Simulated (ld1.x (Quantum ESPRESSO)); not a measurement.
# Pseudopotential generation for Mn: PAW, LDA (PW92)

Do these settings give a usable potential? It is generated, then checked for transferability, scattering, ghosts and hardness.

The numbers are computed with ld1.x (Quantum ESPRESSO) 7.5 (LDA (PW92), scalar-relativistic, spin-unpolarised reference atom).

### Step 1. The design

The settings as typed:

- element: manganese (Mn, Z = 25)
- type: PAW
- frozen core: [Ne]
- valence charge: 15
- reference configuration: 3s2 3p6 3d5 4s2 4p0
- partial waves: 3s (bound): rcut 1.15, rcutus 1.25 bohr; 4s (bound): rcut 1.15, rcutus 1.25 bohr; 3p (bound): rcut 1.30, rcutus 1.45 bohr; 4p (bound, empty): rcut 1.30, rcutus 1.45 bohr; 3d (bound): rcut 0.85, rcutus 1.15 bohr; 3d channel at -0.15 Ry: rcut 0.85, rcutus 1.15 bohr
- local potential: all-electron potential smoothed inside 0.95 bohr (lloc = -1)
- core correction: Bessel-smoothed model core inside 0.65 bohr
- augmentation charge: PSQ, inside the norm-conserving radii

### Step 2. The generation run

Mn.in reads:

```
 &input
   title='Mn', zed=25., rel=1, dft='PW', iswitch=3,
   config='[Ar] 3d5 4s2 4p0',
   nld=3, rlderiv=1.60, eminld=-8.0, emaxld=5.0, deld=0.04
 /
 &inputp
   pseudotype=3, lpaw=.true., tm=.true., lloc=-1, rcloc=0.95,
   nlcc=.true., new_core_ps=.true., rcore=0.65,
   which_augfun='PSQ', rmatch_augfun_nc=.true.,
   file_pseudopw='Mn.UPF', file_wfcaegen='ae.wfc', file_wfcncgen='nc.wfc', file_beta='beta', file_chi='chi', file_wfcusgen='us.wfc'
 /
6
3S  1  0   2.00   0.00  1.15  1.25  0.0
4S  2  0   2.00   0.00  1.15  1.25  0.0
3P  2  1   6.00   0.00  1.30  1.45  0.0
4P  3  1   0.00   0.00  1.30  1.45  0.0
3D  3  2   5.00   0.00  0.85  1.15  0.0
3D  3  2   0.00  -0.15  0.85  1.15  0.0
 &test
   configts(1)='3s2 3p6 3d5 4s2 4p0'
 /
```

On the command line:

```
$ ld1.x < Mn.in > Mn.out
```

Output in Mn.out (without the banner and most projector matrices):

```text
     Program LD1 v.7.5
     --------------------------- All-electron run ----------------------------

     Mn
     scalar relativistic calculation

     atomic number is 25.00
     dft =PW   lsd =0 sic =0 latt =0  beta=0.20 tr2=1.0E-14
     Exchange-correlation= PW
                           (   1   4   0   0   0   0   0)
     mesh =1187 r(mesh) = 100.09544 a.u. xmin = -7.00 dx = 0.01250
     1 Ry =  13.60569312 eV, c = 137.03599908

     n l     nl                  e(Ry)          e(Ha)          e(eV)
     1 0     1S 1( 2.00)      -471.4646      -235.7323     -6414.6023
     2 0     2S 1( 2.00)       -54.5507       -27.2753      -742.1997
     2 1     2P 1( 6.00)       -46.2867       -23.1433      -629.7626
     3 0     3S 1( 2.00)        -6.2773        -3.1387       -85.4073
     3 1     3P 1( 6.00)        -4.0049        -2.0025       -54.4897
     3 2     3D 1( 5.00)        -0.5152        -0.2576        -7.0091
     4 0     4S 1( 2.00)        -0.3883        -0.1941        -5.2828
     4 1     4P 1( 0.00)        -0.1081        -0.0540        -1.4703

     final scf error:  1.7E-15 reached in  31 iterations

     Etot =   -2312.282994 Ry,   -1156.141497 Ha,  -31460.212834 eV

     Ekin =    2336.655913 Ry,    1168.327956 Ha,   31791.823283 eV
     Encl =   -5524.265963 Ry,   -2762.132982 Ha,  -75161.467427 eV
     Eh   =     974.776183 Ry,     487.388092 Ha,   13262.505612 eV
     Exc  =     -99.449127 Ry,     -49.724563 Ha,   -1353.074302 eV

     normalization and overlap integrals

     s(1S/1S) =  1.000000  <r> =   0.0610  <r2> =    0.0050  r(max) =   0.0400
     s(2S/2S) =  1.000000  <r> =   0.2801  <r2> =    0.0927  r(max) =   0.2331
     s(2P/2P) =  1.000000  <r> =   0.2474  <r2> =    0.0753  r(max) =   0.1885
     s(3S/3S) =  1.000000  <r> =   0.8532  <r2> =    0.8413  r(max) =   0.7361
     s(3P/3P) =  1.000000  <r> =   0.9054  <r2> =    0.9685  r(max) =   0.7547
     s(3D/3D) =  1.000000  <r> =   1.2224  <r2> =    2.0235  r(max) =   0.7547
     s(4S/4S) =  1.000000  <r> =   3.0688  <r2> =   10.9442  r(max) =   2.4747
     s(4P/4P) =  1.000000  <r> =   4.4068  <r2> =   23.2062  r(max) =   3.3825

     ------------------------ End of All-electron run ------------------------

     --------------------- Generating PAW atomic setup --------------------

      Generating local potential from pseudized AE potential:
      Matching radius rcloc =   0.9500

      Local pseudo, rcloc= 0.957 Estimated cut-off energy=    26.89 Ry

      Computing core charge for nlcc:

       r > 0.66 : true rho core
      Core charge pseudized with two Bessel functions
      Integrated core pseudo-charge :   1.95
      Wfc-us  3S rcutus= 1.260  Estimated cut-off energy=    33.12 Ry
      Wfc-us  4S rcutus= 1.260  Estimated cut-off energy=    64.88 Ry
      Wfc-us  3P rcutus= 1.464  Estimated cut-off energy=    39.17 Ry
      Wfc-us  4P rcutus= 1.464  Estimated cut-off energy=    72.90 Ry
      Wfc-us  3D rcutus= 1.140  Estimated cut-off energy=    87.40 Ry
      Wfc-us  3D rcutus= 1.140  Estimated cut-off energy=    88.79 Ry

     Required augmentation: PSQ   radius:    1.450000

     Q pseudized with Bessel functions
     Expected ecutrho=     560.3606 due to l1=  2   l2=  2

     Estimated PAW energy = -281.456144 Ryd

     The PAW screened D coefficients
    13.65422     4.55511     0.00000     0.00000     0.00000     0.00000
     4.55511     1.45825     0.00000     0.00000     0.00000     0.00000
     0.00000     0.00000    -0.34903     0.69998     0.00000     0.00000
     0.00000     0.00000     0.69998     0.20057     0.00000     0.00000
     0.00000     0.00000     0.00000     0.00000    -1.13419    -0.75729
     0.00000     0.00000     0.00000     0.00000    -0.75729    -0.50466

     The PAW descreened D coefficients (US)
     3.27622     0.42263     0.00000     0.00000     0.00000     0.00000
     0.42263    -0.01728     0.00000     0.00000     0.00000     0.00000
     0.00000     0.00000     6.79819     0.15460     0.00000     0.00000
     0.00000     0.00000     0.15460    -0.69110     0.00000     0.00000
     0.00000     0.00000     0.00000     0.00000     2.71842     1.92032
     0.00000     0.00000     0.00000     0.00000     1.92032     1.35511

     ------------------- End of pseudopotential generation -------------------

     [... the all-electron block is printed once more ...]


     Computing logarithmic derivative in   1.60784
     Computing logarithmic derivative in   1.60784
     Computing the partial wave expansion
     R is outside the sphere for l=    0 j= 0.00
     R is outside the sphere for l=    0 j= 0.00
     R is outside the sphere for l=    1 j= 0.00
     R is outside the sphere for l=    1 j= 0.00
     R is outside the sphere for l=    2 j= 0.00
     R is outside the sphere for l=    2 j= 0.00

     ---------------------- Testing the pseudopotential ----------------------

     Mn
     scalar relativistic calculation

     atomic number is 25.00   valence charge is 15.00
     dft = SLA  PW   NOGX NOGC   lsd =0 sic =0 latt =0  beta=0.20 tr2=1.0E-14
     mesh =1187 r(mesh) = 100.09544 xmin = -7.00 dx = 0.01250

     n l     nl             e AE (Ry)        e PS (Ry)    De AE-PS (Ry)
     1 0     3S   1( 2.00)       -6.27732       -6.27727       -0.00005
     2 1     3P   1( 6.00)       -4.00492       -4.00488       -0.00004
     3 2     3D   1( 5.00)       -0.51516       -0.51513       -0.00003
     2 0     4S   1( 2.00)       -0.38828       -0.38827       -0.00001
     3 1     4P   1( 0.00)       -0.10807       -0.10806       -0.00000

     eps = 5.8E-16  iter =  6

     Etot =   -2312.282994 Ry,   -1156.141497 Ha,  -31460.212834 eV
     Etotps =  -281.456131 Ry,    -140.728065 Ha,   -3829.405741 eV

     Ekin =     238.740588 Ry,     119.370294 Ha,    3248.231172 eV
     Encl =    -595.904562 Ry,    -297.952281 Ha,   -8107.694604 eV
     Ehrt =     175.157125 Ry,      87.578563 Ha,    2383.134093 eV
     Ecxc =     -99.449281 Ry,     -49.724641 Ha,   -1353.076401 eV
     (Ecc =      -4.546854 Ry,      -2.273427 Ha,     -61.863105 eV)

     ---------------------- End of pseudopotential test ----------------------
```

Run time: 1.8 s. Hardware: 1 thread of Neoverse-V2, shared host. (Generation and the later configuration tests together.)

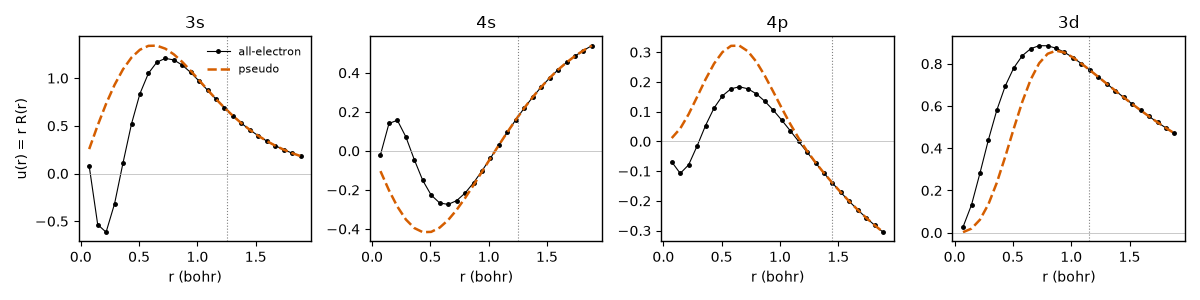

Bound waves of the atom and their pseudo partners (3s, 4s, 4p, 3d), with the matching radii dotted. The curves join 26 sampled radii, too few to resolve the innermost nodes.

### Step 3. Transferability test

Mn.test.in reads:

```
 &input
   title='Mn', zed=25., rel=1, dft='PW', iswitch=2,
   config='[Ar] 3d5 4s2 4p0'
 /
 &test
   file_pseudo='Mn.UPF', nconf=10,
   configts(1)='3s2 3p6 3d5 4s2 4p0',
   configts(2)='3s2 3p6 3d5 4s1 4p0',
   configts(3)='3s2 3p6 3d5 4s0 4p0',
   configts(4)='3s2 3p6 3d4 4s0 4p0',
   configts(5)='3s1 3p6 3d5 4s2 4p0',
   configts(6)='3s2 3p6 3d5 4s1.5 4p0',
   configts(7)='3s2 3p6 3d5.5 4s1.5 4p0',
   configts(8)='3s2 3p6 3d6 4s1 4p0',
   configts(9)='3s2 3p6 3d5 4s2 4p0', lsdts(9)=1,
   configts(10)='3s2 3p6 3d5 4s1 4p0', lsdts(10)=1
 /
```

On the command line:

```
$ ld1.x < Mn.test.in > Mn.test.out
```

Mn.test.out, the pseudopotential blocks:

```text
     ---------------------- Testing the pseudopotential ----------------------

     Mn
     scalar relativistic calculation

     atomic number is 25.00   valence charge is 15.00
     dft =SLA  PW   NOGX NOGC   lsd =0 sic =0 latt =0  beta=0.20 tr2=1.0E-14
     mesh =1187 r(mesh) = 100.09544 xmin = -7.00 dx = 0.01250

     n l     nl             e AE (Ry)        e PS (Ry)    De AE-PS (Ry)
     1 0     3S   1( 2.00)       -6.27732       -6.27727       -0.00005
     2 1     3P   1( 6.00)       -4.00492       -4.00488       -0.00004
     3 2     3D   1( 5.00)       -0.51516       -0.51513       -0.00003
     2 0     4S   1( 2.00)       -0.38828       -0.38827       -0.00001
     3 1     4P   1( 0.00)       -0.10807       -0.10806       -0.00000

     eps = 5.8E-16  iter =  6

     Etot =   -2312.282994 Ry,   -1156.141497 Ha,  -31460.212834 eV
     Etotps =  -281.456131 Ry,    -140.728065 Ha,   -3829.405741 eV

     Ekin =     238.740588 Ry,     119.370294 Ha,    3248.231172 eV
     Encl =    -595.904562 Ry,    -297.952281 Ha,   -8107.694604 eV
     Ehrt =     175.157125 Ry,      87.578563 Ha,    2383.134093 eV
     Ecxc =     -99.449281 Ry,     -49.724641 Ha,   -1353.076401 eV
     (Ecc =      -4.546854 Ry,      -2.273427 Ha,     -61.863105 eV)

     ---------------------- End of pseudopotential test ----------------------

     ---------------------- Testing the pseudopotential ----------------------

     Mn
     [...]
     n l     nl             e AE (Ry)        e PS (Ry)    De AE-PS (Ry)
     1 0     3S   1( 2.00)       -6.88757       -6.88780        0.00023
     2 1     3P   1( 6.00)       -4.61578       -4.61594        0.00016
     3 2     3D   1( 5.00)       -1.11826       -1.11838        0.00011
     2 0     4S   1( 1.00)       -0.89400       -0.89397       -0.00003
     3 1     4P   1( 0.00)       -0.54310       -0.54312        0.00002

     eps = 3.5E-15  iter =  9

     Etot =   -2311.647476 Ry,   -1155.823738 Ha,  -31451.566162 eV
     Etotps =  -280.820573 Ry,    -140.410286 Ha,   -3820.758535 eV
     dEtot_ae =       0.635519 Ry
     dEtot_ps =       0.635558 Ry,   Delta E=      -0.000039 Ry

     [...]
     ---------------------- End of pseudopotential test ----------------------

     ---------------------- Testing the pseudopotential ----------------------

     Mn
     [...]
     n l     nl             e AE (Ry)        e PS (Ry)    De AE-PS (Ry)
     1 0     3S   1( 2.00)       -7.59333       -7.59394        0.00061
     2 1     3P   1( 6.00)       -5.32158       -5.32202        0.00044
     3 2     3D   1( 5.00)       -1.80966       -1.80999        0.00033
     2 0     4S   1( 0.00)       -1.43895       -1.43889       -0.00006
     3 1     4P   1( 0.00)       -1.02183       -1.02196        0.00013

     eps = 3.0E-15  iter =  9

     Etot =   -2310.481058 Ry,   -1155.240529 Ha,  -31435.696246 eV
     Etotps =  -279.654098 Ry,    -139.827049 Ha,   -3804.887840 eV
     dEtot_ae =       1.801936 Ry
     dEtot_ps =       1.802032 Ry,   Delta E=      -0.000097 Ry

     [...]
     ---------------------- End of pseudopotential test ----------------------

     ---------------------- Testing the pseudopotential ----------------------

     Mn
     [...]
     n l     nl             e AE (Ry)        e PS (Ry)    De AE-PS (Ry)
     1 0     3S   1( 2.00)       -8.92342       -8.92016       -0.00325
     2 1     3P   1( 6.00)       -6.63290       -6.63036       -0.00254
     3 2     3D   1( 4.00)       -3.04968       -3.04717       -0.00250
     2 0     4S   1( 0.00)       -2.21712       -2.21712        0.00000
     3 1     4P   1( 0.00)       -1.71334       -1.71426        0.00092

     eps = 5.0E-15  iter = 10

     Etot =   -2308.069150 Ry,   -1154.034575 Ha,  -31402.880565 eV
     Etotps =  -277.242944 Ry,    -138.621472 Ha,   -3772.082421 eV
     dEtot_ae =       4.213844 Ry
     dEtot_ps =       4.213186 Ry,   Delta E=       0.000658 Ry

     [...]
     ---------------------- End of pseudopotential test ----------------------

     ---------------------- Testing the pseudopotential ----------------------

     Mn
     [...]
     n l     nl             e AE (Ry)        e PS (Ry)    De AE-PS (Ry)
     1 0     3S   1( 1.00)       -7.44828       -7.44485       -0.00344
     2 1     3P   1( 6.00)       -5.15747       -5.15529       -0.00218
     3 2     3D   1( 5.00)       -1.58483       -1.58183       -0.00300
     2 0     4S   1( 2.00)       -1.02344       -1.02353        0.00009
     3 1     4P   1( 0.00)       -0.63051       -0.63053        0.00001

     eps = 9.5E-15  iter = 12

     Etot =   -2305.443419 Ry,   -1152.721710 Ha,  -31367.155676 eV
     Etotps =  -274.616914 Ry,    -137.308457 Ha,   -3736.353461 eV
     dEtot_ae =       6.839575 Ry
     dEtot_ps =       6.839216 Ry,   Delta E=       0.000359 Ry

     [...]
     ---------------------- End of pseudopotential test ----------------------

     ---------------------- Testing the pseudopotential ----------------------

     Mn
     [...]
     n l     nl             e AE (Ry)        e PS (Ry)    De AE-PS (Ry)
     1 0     3S   1( 2.00)       -6.56860       -6.56867        0.00008
     2 1     3P   1( 6.00)       -4.29655       -4.29660        0.00005
     3 2     3D   1( 5.00)       -0.80366       -0.80369        0.00003
     2 0     4S   1( 1.50)       -0.63280       -0.63278       -0.00002
     3 1     4P   1( 0.00)       -0.31523       -0.31523       -0.00000

     eps = 5.7E-15  iter =  9

     Etot =   -2312.028554 Ry,   -1156.014277 Ha,  -31456.750992 eV
     Etotps =  -281.201672 Ry,    -140.600836 Ha,   -3825.943660 eV
     dEtot_ae =       0.254441 Ry
     dEtot_ps =       0.254458 Ry,   Delta E=      -0.000018 Ry

     [...]
     ---------------------- End of pseudopotential test ----------------------

     ---------------------- Testing the pseudopotential ----------------------

     Mn
     [...]
     n l     nl             e AE (Ry)        e PS (Ry)    De AE-PS (Ry)
     1 0     3S   1( 2.00)       -6.10637       -6.10698        0.00061
     2 1     3P   1( 6.00)       -3.83949       -3.83990        0.00041
     3 2     3D   1( 5.50)       -0.37693       -0.37717        0.00024
     2 0     4S   1( 1.50)       -0.35080       -0.35071       -0.00009
     3 1     4P   1( 0.00)       -0.09013       -0.09012       -0.00000

     eps = 5.5E-15  iter = 15

     Etot =   -2312.320403 Ry,   -1156.160201 Ha,  -31460.721801 eV
     Etotps =  -281.493592 Ry,    -140.746796 Ha,   -3829.915423 eV
     dEtot_ae =      -0.037408 Ry
     dEtot_ps =      -0.037461 Ry,   Delta E=       0.000053 Ry

     [...]
     ---------------------- End of pseudopotential test ----------------------

     ---------------------- Testing the pseudopotential ----------------------

     Mn
     [...]
     n l     nl             e AE (Ry)        e PS (Ry)    De AE-PS (Ry)
     1 0     3S   1( 2.00)       -5.96504       -5.96593        0.00089
     2 1     3P   1( 6.00)       -3.70254       -3.70310        0.00057
     3 2     3D   1( 6.00)       -0.26506       -0.26530        0.00023
     2 0     4S   1( 1.00)       -0.31847       -0.31828       -0.00019
     3 1     4P   1( 0.00)       -0.07498       -0.07495       -0.00002

     eps = 1.7E-15  iter = 13

     Etot =   -2312.312744 Ry,   -1156.156372 Ha,  -31460.617603 eV
     Etotps =  -281.486090 Ry,    -140.743045 Ha,   -3829.813360 eV
     dEtot_ae =      -0.029750 Ry
     dEtot_ps =      -0.029959 Ry,   Delta E=       0.000209 Ry

     [...]
     ---------------------- End of pseudopotential test ----------------------

     ---------------------- Testing the pseudopotential ----------------------

     Mn
     [...]
     n l     nl             e AE (Ry)        e PS (Ry)    De AE-PS (Ry)
     1 0     3S   1( 1.00)       -6.38306       -6.38357        0.00052
     2 1     3P   1( 3.00)       -4.10915       -4.10932        0.00017
     3 2     3D   1( 5.00)       -0.61095       -0.61110        0.00015
     2 0     4S   1( 1.00)       -0.41835       -0.41832       -0.00003
     3 1     4P   1( 0.00)       -0.12182       -0.12187        0.00005
     1 0     3S   2( 1.00)       -6.02023       -6.02067        0.00045
     2 1     3P   2( 3.00)       -3.75518       -3.75543        0.00025
     3 2     3D   2( 0.00)       -0.30475       -0.30497        0.00021
     2 0     4S   2( 1.00)       -0.34166       -0.34165       -0.00001
     3 1     4P   2( 0.00)       -0.09220       -0.09222        0.00001

     eps = 7.6E-15  iter = 22

     Etot =   -2312.668648 Ry,   -1156.334324 Ha,  -31465.459924 eV
     Etotps =  -281.841640 Ry,    -140.920820 Ha,   -3834.650868 eV
     dEtot_ae =      -0.385654 Ry
     dEtot_ps =      -0.385510 Ry,   Delta E=      -0.000144 Ry

     [...]
     ---------------------- End of pseudopotential test ----------------------

     ---------------------- Testing the pseudopotential ----------------------

     Mn
     [...]
     n l     nl             e AE (Ry)        e PS (Ry)    De AE-PS (Ry)
     1 0     3S   1( 1.00)       -6.99234       -6.99303        0.00069
     2 1     3P   1( 3.00)       -4.71893       -4.71927        0.00034
     3 2     3D   1( 5.00)       -1.21654       -1.21679        0.00025
     2 0     4S   1( 1.00)       -0.94481       -0.94478       -0.00003
     3 1     4P   1( 0.00)       -0.57849       -0.57863        0.00015
     1 0     3S   2( 1.00)       -6.61886       -6.61949        0.00063
     2 1     3P   2( 3.00)       -4.35245       -4.35285        0.00039
     3 2     3D   2( 0.00)       -0.87520       -0.87552        0.00033
     2 0     4S   2( 0.00)       -0.76093       -0.76093        0.00000
     3 1     4P   2( 0.00)       -0.44602       -0.44601       -0.00000

     eps = 7.3E-15  iter = 20

     Etot =   -2312.111987 Ry,   -1156.055994 Ha,  -31457.886166 eV
     Etotps =  -281.284942 Ry,    -140.642471 Ha,   -3827.076600 eV
     dEtot_ae =       0.171007 Ry
     dEtot_ps =       0.171189 Ry,   Delta E=      -0.000182 Ry

     [...]
     ---------------------- End of pseudopotential test ----------------------
```

The tests as a table, with energies relative to 3s2 3p6 3d5 4s2 4p0. Spin-polarised rows fill open shells by Hund's rule and count from the unpolarised reference.

```csv
valence configuration,charge,ΔE all-electron (eV),error AE − PS (meV)
3s2 3p6 3d5 4s1 4p0,+1,8.647,-0.5
3s2 3p6 3d5 4s0 4p0,+2,24.517,-1.3
3s2 3p6 3d4 4s0 4p0,+3,57.332,+9.0
3s1 3p6 3d5 4s2 4p0,+1,93.057,+4.9
3s2 3p6 3d5 4s1.5 4p0,+0.5,3.462,-0.2
3s2 3p6 3d5.5 4s1.5 4p0,0,-0.509,+0.7
3s2 3p6 3d6 4s1 4p0,0,-0.405,+2.8
3s2 3p6 3d5 4s2 4p0 (spin-polarised),0,-5.247,-2.0
3s2 3p6 3d5 4s1 4p0 (spin-polarised),+1,2.327,-2.5
```

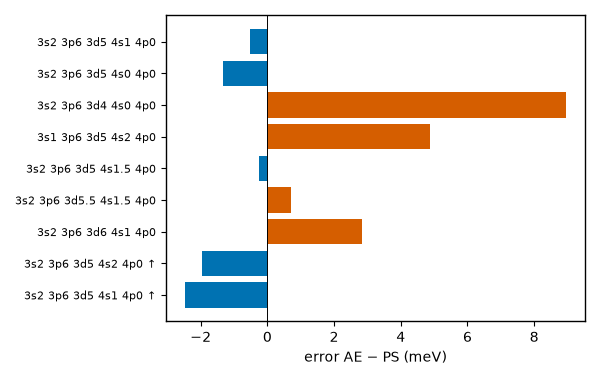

Error of the potential in each test configuration; ↑ marks spin-polarised tests.

### Step 4. Scattering by logarithmic derivatives

Taken from the files of the generation run. The phase is arctan(r·u′/u) with u = r·R, unwrapped, with energies in Ry. A pole is an energy at which the radial function vanishes at the test radius. The pseudo phase is shifted by a multiple of π to meet the all-electron one at the reference energy. Levels narrower than the energy grid can be missing from the poles. Left out: p, where the overlap operator is not positive , so their phases aren't trusted. The last column is the largest difference on the grid between −1 and +1 Ry.

| channel | radius (bohr) | reference (Ry) | poles AE | poles PS | window around the reference with phases within 0.05 rad (Ry) | largest difference near zero (rad) |
| --- | --- | --- | --- | --- | --- | --- |
| s | 1.61 | -0.39 | -5.75 | -5.75 | the whole range | 0.000 |
| d | 1.61 | -0.52 | 0.64 | 0.64 | the whole range | 0.000 |

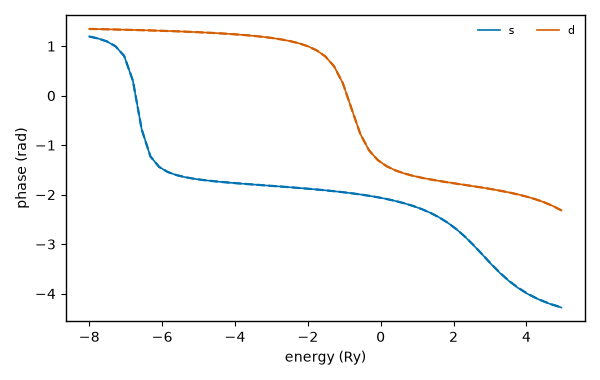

Phases by channel: all-electron solid, pseudo dashed.

### Step 5. Cutoff and ghost test in a Bessel basis

This step uses the generator's waves and projectors in a separate script. Basis: spherical Bessel functions vanishing at 20 bohr, q² up to the cutoff; potential fixed at the reference.

No cutoffs are read. The overlap operator is not positive in p (lowest eigenvalue -0.527), so the test is not defined there. The ghost test is not conclusive.

### Step 6. Summary of results

```
                                                quantity                              value
                                                 cutoffs                     not determined
                                            bound ghosts                     not determined
         largest test error (AE − PS), unpolarised tests  +9.0 meV, for 3s2 3p6 3d4 4s0 4p0
largest phase difference near zero energy, channels read                          0.000 rad
         lowest eigenvalue of the overlap (Bessel basis)                         -0.527 (p)
               density cutoff estimated by the generator                             560 Ry
```

The overlap operator is not positive definite in p, so a plane-wave run would break down once the basis is large enough. By total energies transferability is good: the largest error is 9.0 meV on 57.3 eV, for 3s2 3p6 3d4 4s0 4p0. No cutoffs are read. Ghosts could not be judged. Near zero energy the phases of the channels with partial waves that could be evaluated agree within 0.001 rad. These are tests on the free atom; a crystal test is still owed.
